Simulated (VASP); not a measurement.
## GaBPN: potential calculation (part 1 of 2)

System: GaBPN (interface cell, 8 atoms in the cell).
Method: Kohn-Sham DFT of a periodic cell, LDA, VASP PAW LDA potentials, recommended, no spin polarisation (VASP 6.6.1).

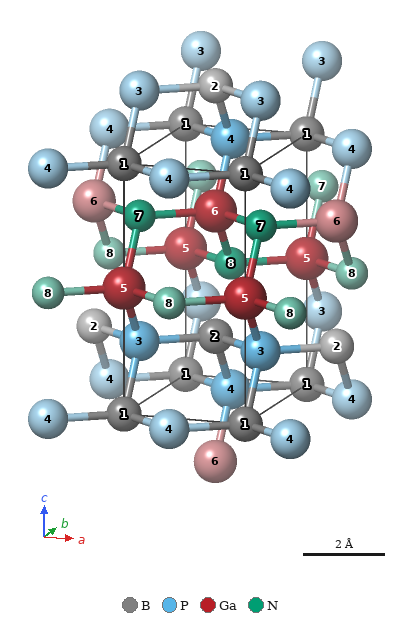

Fig. 1: The input geometry (ball-and-stick view of the cell of the calculation, seen slightly off an axis; neighbours outside the cell are drawn fainter; atoms are numbered from 1 in the order of the input).

## INCAR
```
PREC = Accurate
ENCUT = 220
EDIFF = 1E-6
ISMEAR = 0
SIGMA = 0.05
LREAL = False
LASPH = True
NELM = 100
ALGO = Normal
ISIF = 2
LWAVE = False
LCHARG = True
GGA = CA
LVHAR = True
KPAR = 2
```

## KPOINTS
```
Automatic mesh
0
Gamma
  3 2 2
```

## POSCAR
```
GaBPN
1.0
    3.1958207093      0.0000000000      0.0000000000
    0.0000000000      4.5195729900      0.0000000000
    0.0000000000      0.0000000000      6.3917066992
B P Ga N
2 2 2 2
Direct
    0.0000000000      0.0000000000      0.0000000000
    0.5000000000      0.5000000000      0.2515298802
    0.0000000000      0.2500000000      0.2515298802
    0.5000000000      0.7500000000      0.0000000000
    0.0000000000      0.0000000000      0.5030597603
    0.5000000000      0.5000000000      0.7515298802
    0.0000000000      0.2500000000      0.7515298802
    0.5000000000      0.7500000000      0.5030597603
```

Machine: 2 threads of Intel Xeon @ 2.90GHz (Ice Lake), 64 GiB of memory available, shared host.

Launched with:
```bash
cat potpaw_LDA.64/B/POTCAR potpaw_LDA.64/P/POTCAR potpaw_LDA.64/Ga_d/POTCAR potpaw_LDA.64/N/POTCAR > POTCAR
mpirun -np 2 vasp_std > vasp.out
```

## OSZICAR
```
N       E                     dE             d eps       ncg     rms          rms(c)
DAV:   1     0.277496825587E+03    0.27750E+03   -0.15138E+04   525   0.132E+03
DAV:   2    -0.176517561222E+02   -0.29515E+03   -0.28777E+03   564   0.346E+02
DAV:   3    -0.528522742808E+02   -0.35201E+02   -0.33742E+02   594   0.106E+02
DAV:   4    -0.541543735358E+02   -0.13021E+01   -0.12960E+01   673   0.215E+01
DAV:   5    -0.541922752807E+02   -0.37902E-01   -0.37885E-01   618   0.317E+00    0.153E+01
DAV:   6    -0.517981435309E+02    0.23941E+01   -0.62235E+00   913   0.323E+01    0.893E+00
DAV:   7    -0.513846883043E+02    0.41346E+00   -0.13588E+00   616   0.763E+00    0.356E+00
DAV:   8    -0.513384309671E+02    0.46257E-01   -0.37096E-01   582   0.462E+00    0.127E+00
DAV:   9    -0.513344213027E+02    0.40097E-02   -0.25347E-02   784   0.180E+00    0.694E-01
DAV:  10    -0.513327857755E+02    0.16355E-02   -0.91181E-03   617   0.703E-01    0.216E-01
DAV:  11    -0.513328903863E+02   -0.10461E-03   -0.15667E-03   648   0.352E-01    0.549E-02
DAV:  12    -0.513328858581E+02    0.45282E-05   -0.94811E-05   736   0.823E-02    0.234E-02
DAV:  13    -0.513328875640E+02   -0.17059E-05   -0.29867E-05   665   0.501E-02    0.140E-02
DAV:  14    -0.513328872970E+02    0.26701E-06   -0.34859E-06   560   0.218E-02
   1 F= -.51332887E+02 E0= -.51332887E+02  d E =-.283339E-13
```

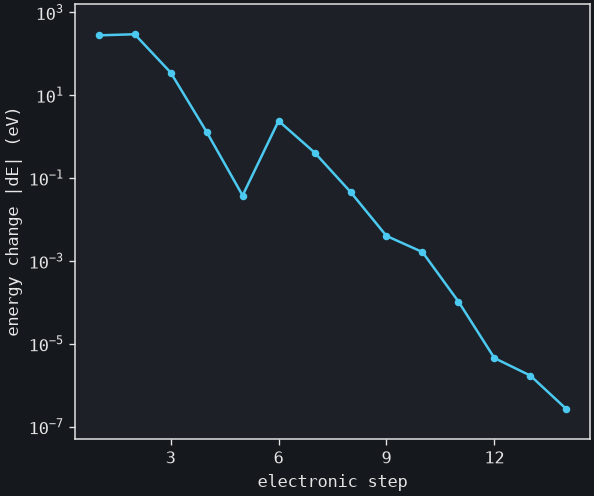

Fig. 2: Convergence of the self-consistent field: energy change |dE| against the electronic step. It takes 14 electronic steps. The density is held fixed in the first few steps, and dE rises again when its update begins.

## Parts of OUTCAR
```
PREC = Accurate
   ENCUT = 220
   EDIFF = 1E-6
   ISMEAR = 0
   LREAL = False
   LASPH = True
   NELM = 100
   ISIF = 2
   GGA = CA

 ion  position               nearest neighbor table
   1  0.000  0.000  0.000-   7 1.95   4 1.96   4 1.96   3 1.97
   2  0.500  0.500  0.252-   3 1.96   3 1.96   8 1.97   4 1.97
   3  0.000  0.250  0.252-   2 1.96   2 1.96   5 1.97   1 1.97
   4  0.500  0.750  0.000-   6 1.95   1 1.96   1 1.96   2 1.97
   5  0.000  0.000  0.503-   7 1.95   8 1.96   8 1.96   3 1.97
   6  0.500  0.500  0.752-   4 1.95   8 1.95   7 1.96   7 1.96
   7  0.000  0.250  0.752-   1 1.95   5 1.95   6 1.96   6 1.96
   8  0.500  0.750  0.503-   6 1.95   5 1.96   5 1.96   2 1.97

  LATTYP: Found a simple orthorhombic cell.
 ALAT       =     3.1958207093
 B/A-ratio  =     1.4142135624
 C/A-ratio  =     2.0000204269

  Lattice vectors:

 A1 = (   3.1958207093,   0.0000000000,   0.0000000000)
 A2 = (   0.0000000000,   4.5195729900,   0.0000000000)
 A3 = (   0.0000000000,   0.0000000000,   6.3917066992)

Analysis of symmetry for initial positions (statically):
=====================================================================
 Subroutine PRICEL returns:
 Original cell was already a primitive cell.

 Routine SETGRP: Setting up the symmetry group for a
 simple orthorhombic supercell.

 Subroutine GETGRP returns: Found  2 space group operations
 (whereof  2 operations were pure point group operations)
 out of a pool of  8 trial point group operations.

The static configuration has the point symmetry C_1h.

Analysis of symmetry for dynamics (positions and initial velocities):
=====================================================================
 Subroutine PRICEL returns:
 Original cell was already a primitive cell.

 Routine SETGRP: Setting up the symmetry group for a
 simple orthorhombic supercell.

 Subroutine GETGRP returns: Found  2 space group operations
 (whereof  2 operations were pure point group operations)
 out of a pool of  8 trial point group operations.

The dynamic configuration has the point symmetry C_1h.

 Subroutine INISYM returns: Found  2 space group operations
 (whereof  2 operations are pure point group operations),
 and found     1 'primitive' translations

----------------------------------------------------------------------------------------

                                     Primitive cell

  volume of cell :      92.3202

  direct lattice vectors                    reciprocal lattice vectors
     3.195820709  0.000000000  0.000000000     0.312908668  0.000000000  0.000000000
     0.000000000  4.519572990  0.000000000     0.000000000  0.221259841  0.000000000
     0.000000000  0.000000000  6.391706699     0.000000000  0.000000000  0.156452736

  length of vectors
     3.195820709  4.519572990  6.391706699     0.312908668  0.221259841  0.156452736

  position of ions in fractional coordinates (direct lattice)
     0.000000000  0.000000000  0.000000000
     0.500000000  0.500000000  0.251529880
     0.000000000  0.250000000  0.251529880
     0.500000000  0.750000000  0.000000000
     0.000000000  0.000000000  0.503059760
     0.500000000  0.500000000  0.751529880
     0.000000000  0.250000000  0.751529880
     0.500000000  0.750000000  0.503059760

  ion indices of the primitive-cell ions
   primitive index   ion index
                 1           1
                 2           2
                 3           3
                 4           4
                 5           5
                 6           6
                 7           7
                 8           8

----------------------------------------------------------------------------------------

 KPOINTS: Automatic mesh

Automatic generation of k-mesh.
 Grid dimensions read from file:
 generate k-points for:    3    2    2

 Generating k-lattice:

  Cartesian coordinates                     Fractional coordinates (reciprocal lattice)
     0.104302889  0.000000000  0.000000000     0.333333333  0.000000000  0.000000000
     0.000000000  0.110629920  0.000000000     0.000000000  0.500000000  0.000000000
     0.000000000  0.000000000  0.078226368     0.000000000  0.000000000  0.500000000

  Length of vectors
     0.104302889  0.110629920  0.078226368

  Shift w.r.t. Gamma in fractional coordinates (k-lattice)
     0.000000000  0.000000000  0.000000000

 Subroutine IBZKPT returns following result:
 ===========================================

 Found      8 irreducible k-points:

 Following reciprocal coordinates:
            Coordinates               Weight
  0.000000  0.000000  0.000000      1.000000
  0.333333  0.000000  0.000000      2.000000
  0.000000  0.500000  0.000000      1.000000
  0.333333  0.500000  0.000000      2.000000
  0.000000  0.000000  0.500000      1.000000
  0.333333  0.000000  0.500000      2.000000
  0.000000  0.500000  0.500000      1.000000
  0.333333  0.500000  0.500000      2.000000
   k-points           NKPTS =      8   k-points in BZ     NKDIM =      8   number of bands    NBANDS=     31
   number of dos      NEDOS =    301   number of ions     NIONS =      8
   total plane-waves  NPLWV =  12288
   dimension x,y,z NGX =    16 NGY =   24 NGZ =   32
   dimension x,y,z NGXF=    32 NGYF=   48 NGZF=   64
   ions per type =               2   2   2   2
   NGX,Y,Z   is equivalent  to a cutoff of   8.32,  8.83,  8.32 a.u.
   NGXF,Y,Z  is equivalent  to a cutoff of  16.65, 17.66, 16.65 a.u.
 SYSTEM =  unknown system
   PREC   = accura    normal or accurate (medium, high low for compatibility)
   ISTART =      0    job   : 0-new  1-cont  2-samecut
   ICHARG =      2    charge: 1-file 2-atom 10-const
   ISPIN  =      1    spin polarized calculation?
   LNONCOLLINEAR =      F non collinear calculations
   LSORBIT =      F    spin-orbit coupling
   LASPH  =      T    aspherical Exc in radial PAW
   ENCUT  =  220.0 eV  16.17 Ry    4.02 a.u.   3.87  5.47  7.73*2*pi/ulx,y,z
   NELM   =    100;   NELMIN=  2; NELMDL= -5     # of ELM steps
   EDIFF  = 0.1E-05   stopping-criterion for ELM
   LREAL  =      F    real-space projection
   EDIFFG = 0.1E-04   stopping-criterion for IOM
   NSW    =      0    number of steps for IOM
   IBRION =     -1    ionic relax: 0-MD 1-quasi-New 2-CG
   NFREE  =      0    steps in history (QN), initial steepest desc. (CG)
   ISIF   =      2    stress and relaxation
   ISYM   =      2    0-nonsym 1-usesym 2-fastsym
   POTIM  = 0.5000    time-step for ionic-motion
   TEBEG  =    0.0;   TEEND  =   0.0 temperature during run
   PSTRESS=    0.0 pullay stress
   NELECT =      52.0000    total number of electrons
   NUPDOWN=      -1.0000    fix difference up-down
   EMIN   =  10.00;   EMAX   =-10.00  energy-range for DOS
   EFERMI =   0.00;   METHOD = LEGACY
   ISMEAR =     0;   SIGMA  =   0.05  broadening in eV -4-tet -1-fermi 0-gaus
   EFERMI_NEDOS =   21; number of points for ismear=-14 and -15
   IALGO  =     38    algorithm
   IMIX   =      4    mixing-type and parameters
     AMIX     =   0.40;   BMIX     =  1.00
     AMIX_MAG =   1.60;   BMIX_MAG =  1.00
  volume/ion in A,a.u.               =      11.54        77.88
  Fermi-wavevector in a.u.,A,eV,Ry     =   1.352001  2.554912 24.870186  1.827907
  Thomas-Fermi vector in A             =   2.479376
   LORBIT       =      0    0 simple, 1 ext, 2 COOP (PROOUT), +10 PAW based schemes
   GGA     = CA    functional components
   LHFCALC =     F    Hartree Fock is set to
   AEXX    =    0.0000 exact exchange contribution
   IVDW    =     0    specifies the selected vdW correction
   LEPSILON=     F    determine dielectric tensor
   LRPA    =     F    only Hartree local field effects (RPA)
 non-spin polarized calculation
 Gauss-broadening in eV      SIGMA  =   0.05
  energy-cutoff  :      220.00
  volume of cell :       92.32
 maximum number of plane-waves:       684
 NGX is ok and might be reduce to    16
   NGX =  7   NGY = 11   NGZ = 15

 number of electron      52.0000161 magnetization

 Free energy of the ion-electron system (eV)
  ---------------------------------------------------
  ext. energy  EPLUGINS =         0.00000000
  ---------------------------------------------------
  free energy    TOTEN  =       -51.33288730 eV

  energy without entropy =      -51.33288730  energy(sigma->0) =      -51.33288730

 E-fermi :   6.8646     XC(G=0): -11.6086     alpha+bet :-13.8846

 val. band max:        6.6138921992   @ k =   0.0000   0.0000   0.0000
 cond. band min:       8.3332082804   @ k =   0.0000   0.5000   0.0000
 fundamental gap:      1.7193160812
 Fermi energy:         6.8645997707

 k-point     1 :       0.0000    0.0000    0.0000
  band No.  band energies     occupation
      1      -9.8706      2.00000
      2      -9.3137      2.00000
      3      -8.7427      2.00000
      4      -8.5523      2.00000
      5      -8.1940      2.00000
      6      -8.1379      2.00000
      7      -8.1259      2.00000
      8      -8.1109      2.00000
      9      -8.0350      2.00000
     10      -7.9442      2.00000
     11      -7.9196      2.00000
     12      -6.7060      2.00000
     13      -6.4449      2.00000
     14      -4.8292      2.00000
     15      -1.2836      2.00000
     16       0.2476      2.00000
     17       0.3951      2.00000
     18       2.0026      2.00000
     19       2.0563      2.00000
     20       2.8960      2.00000
     21       3.0324      2.00000
     22       4.9119      2.00000
     23       4.9566      2.00000
     24       6.3982      2.00000
     25       6.4470      2.00000
     26       6.6139      2.00000
     27       8.4089      0.00000
     28       8.9578      0.00000
     29       9.1577      0.00000
     30      10.7017      0.00000
     31      10.9779      0.00000
```

The VASP run behind this (8 atoms in its input) took 3.7 s (wall time) on 2 MPI ranks of Intel Xeon Platinum 8375C (Ice Lake). The machine was shared with other jobs.
